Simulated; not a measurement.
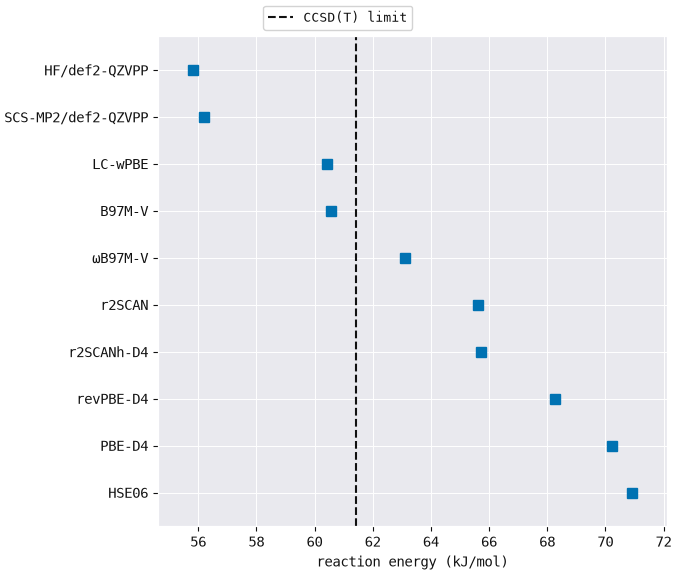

Electronic reaction energy of GaIF₂ ([F][Ga]([F])[I]) + SiH₄O (O[SiH3]) → GaSiH₃OF₂ ([F][Ga]([F])[O][SiH3]) + HI (I) (SMILES in brackets) at several levels (functionals in def2-TZVPP unless a basis is named), isolated molecules at PBE0-D4 triple-zeta geometries, minima by their frequencies, no zero-point or thermal terms. The line is frozen-core CCSD(T) at the basis limit (MP2 extrapolated from triple and quadruple zeta, plus CCSD(T) less MP2 in a smaller set). No dispersion term is added to LC-wPBE, r2SCAN and HSE06. The distance of SCS-MP2/def2-QZVPP to the limit includes basis error. Core potentials past Kr. The limit lies 9.2 kJ/mol from CCSD(T)/def2-TZVPP, so the line itself is uncertain by a part of that.

What do zero-point energy and temperature add?

Answer. Zero-point change −11.4 kJ/mol; at 298.15 K and 1 bar the CCSD(T) limit plus thermal terms gives an enthalpy of reaction of 52.4 and a free energy of 51.2 kJ/mol (harmonic PBE0-D4 modes, ideal gas).

Give the values.

Answer.
| level | kJ/mol | less CCSD(T) limit |
| --- | --- | --- |
| HF/def2-QZVPP | 55.8 | −5.6 |
| SCS-MP2/def2-QZVPP | 56.2 | −5.2 |
| LC-wPBE | 60.4 | −1.0 |
| B97M-V | 60.6 | −0.9 |
| ωB97M-V | 63.1 | 1.7 |
| r2SCAN | 65.6 | 4.2 |
| r2SCANh-D4 | 65.7 | 4.3 |
| revPBE-D4 | 68.3 | 6.9 |
| PBE-D4 | 70.2 | 8.8 |
| HSE06 | 70.9 | 9.5 |
| CCSD(T) limit | 61.4 | 0.0 |

Known limits of this run: no scalar relativity up to krypton; outer-core shells are correlated without core-valence functions, which makes the correlated values less sure; spin-orbit coupling is left out, and with I it can shift these values; one conformer of each flexible molecule.
